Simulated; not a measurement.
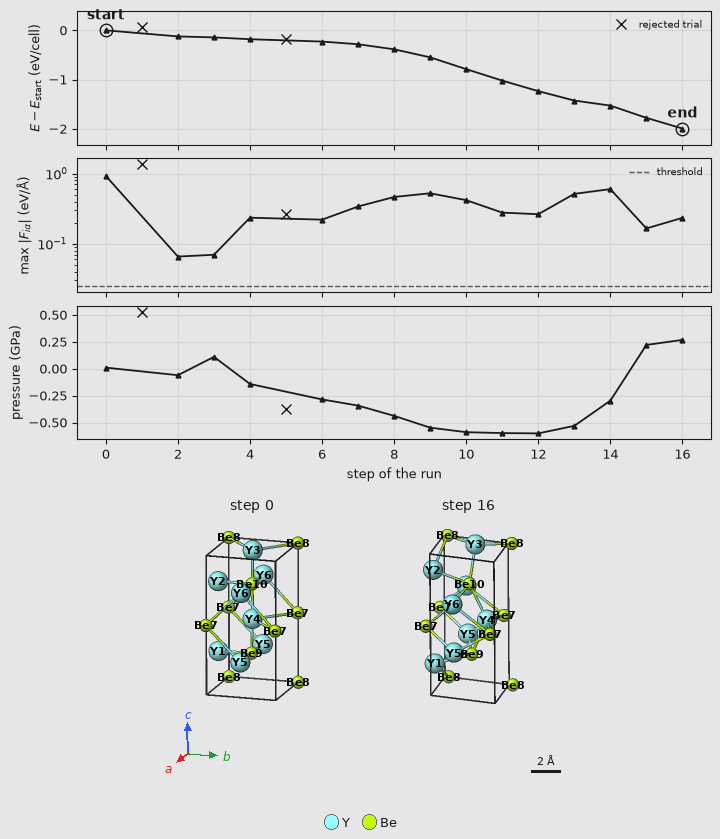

First and last geometry of a relaxation of solid Y$_{3}$Be$_{2}$ (a generated structure, set up in P1) (coarse preliminary run), with the history of the run. Style: ball-and-stick. Shown: the cell of the calculation, reduced to other axes, slightly off an axis. Lengths and directions refer to the drawn axes.

Theory: DFT PBE, scalar-relativistic, plane waves, PAW.

The input:
```yaml
crystal:
  lattice:
    - [-5.1589006653, 0.0148437716, -0.0050886175]
    - [-0.0050886175, 0.010118672, -5.1582457727]
    - [0.0296875432, -10.2357350164, 0.0202373441]
  atoms:
    - { symbol: "Y", position: [1.0099915078, 0.4975086902, 0.7509014424] }
    - { symbol: "Y", position: [1.0104711833, 0.508495121, 0.2477330494] }
    - { symbol: "Y", position: [0.5037826622, 0.4870684539, 1.0074353941] }
    - { symbol: "Y", position: [0.5043975704, 0.5002491708, 0.4996067641] }
    - { symbol: "Y", position: [0.4906312337, 1.004321517, 0.747156524] }
    - { symbol: "Y", position: [0.4990413136, 0.9955533085, 0.2490110577] }
    - { symbol: Be, position: [0.9943018265, 1.0073911113, 0.5010704255] }
    - { symbol: Be, position: [1.0028126175, 1.0115350936, -0.0004664118] }
    - { symbol: Be, position: [0.4875439745, 0.4976448657, 0.747582786] }
    - { symbol: Be, position: [0.4970261105, 0.490232668, 0.2499689686] }
basis:
  ecutwfc: 420
kpoints:
  mp_grid: { grid: [4, 4, 2] }
hamiltonian:
  xc: pbe
scf:
  occupations: { method: gaussian, width: 0.2 }
  lower_state_search: "off"
output:
  forces: true
  stress: true
  eigenvalues: true
relax:
  adjacent_minimum: "off"
  f_tol: 0.025
  max_steps: 60
  cell: { stress_tol: 0.25 }
```

Command:
```bash
dft run input.yaml --threads 1 --pin off --max-ram 2048MiB --backend cpu --events-out ev --progress --plain --runs-dir out
```

Did the run converge, and what did it change?

Answer. The run was cut off at its time limit before the relaxation converged, so the last structure is only a point on the way. The atom that moves furthest relative to the cell is Y4 (1.26 Å roughly along [−1 3 0]). Largest moves by element: Y 1.26 Å, Be 0.69 Å. The drawn cell changes as follows: a 5.158 → 5.006 Å (−2.9 %), b 5.159 → 4.998 Å (−3.1 %), c 10.236 → 10.369 Å (+1.3 %), α 89.7° → 90.8°, β 89.8° → 90.7°, γ 89.9° → 76.9°; the volume changes by −7.3 %. Among the contacts that change: Y5–Y6 5.099 → 3.515 Å, Y1–Y2 5.086 → 3.505 Å, Y3–Y6 3.598 → 5.132 Å, Y4–Be7 3.581 → 2.595 Å. New near contacts form: Y1–Be8 (3.67 → 2.94 Å), Y2–Be8 (3.64 → 2.99 Å). Bond angles that change, for instance: Y1–Be9–Y5 89.7° → 139.5°, Be10–Y6–Be10 179.4° → 131.2°, Y6–Be10–Y6 179.4° → 131.2°. The space group stays P1 (No. 1). After 14 accepted moves (16 points after the start) the energy has fallen by 1.993 eV per cell of the calculation. The largest force component goes from 0.93 to 0.23 eV/Å. Pressure: 0.01 GPa at the start and 0.27 GPa at the end. The line search rejected the trial steps at points 1, 5 of the run, counted from 0.

| step | E − E(0), meV/atom | largest force component, eV/Å | pressure, GPa | volume, Å³/atom | note |
| --- | --- | --- | --- | --- | --- |
| 0 | 0.00 | 0.9251 | 0.01 | 27.238 |  |
| 1 | 6.36 | 1.3516 | 0.53 | 26.947 | rejected |
| 2 | -12.35 | 0.0657 | -0.06 | 27.216 |  |
| 3 | -14.32 | 0.0697 | 0.11 | 27.122 |  |
| 4 | -18.02 | 0.2354 | -0.14 | 27.310 |  |
| 5 | -16.94 | 0.2653 | -0.38 | 27.559 | rejected |
| 6 | -22.81 | 0.2207 | -0.28 | 27.383 |  |
| 7 | -28.24 | 0.3401 | -0.34 | 27.382 |  |
| 8 | -38.51 | 0.4647 | -0.44 | 27.378 |  |
| 9 | -54.83 | 0.5246 | -0.55 | 27.348 |  |
| 10 | -78.75 | 0.4183 | -0.59 | 27.160 |  |
| 11 | -102.05 | 0.2781 | -0.60 | 26.909 |  |
| 12 | -123.43 | 0.2639 | -0.60 | 26.668 |  |
| 13 | -142.52 | 0.5148 | -0.53 | 26.426 |  |
| 14 | -152.75 | 0.6011 | -0.30 | 26.137 |  |
| 15 | -177.67 | 0.1654 | 0.22 | 25.586 |  |
| 16 | -199.31 | 0.2341 | 0.27 | 25.263 |  |

Run time: the PBE cell relaxation behind this (10 atoms in its input) was stopped at its time limit after 5.4 min of wall time on one thread of Arm Neoverse V2, with a peak memory of 0.51 GiB. The host was shared, so the time is rough. The program was a development build.
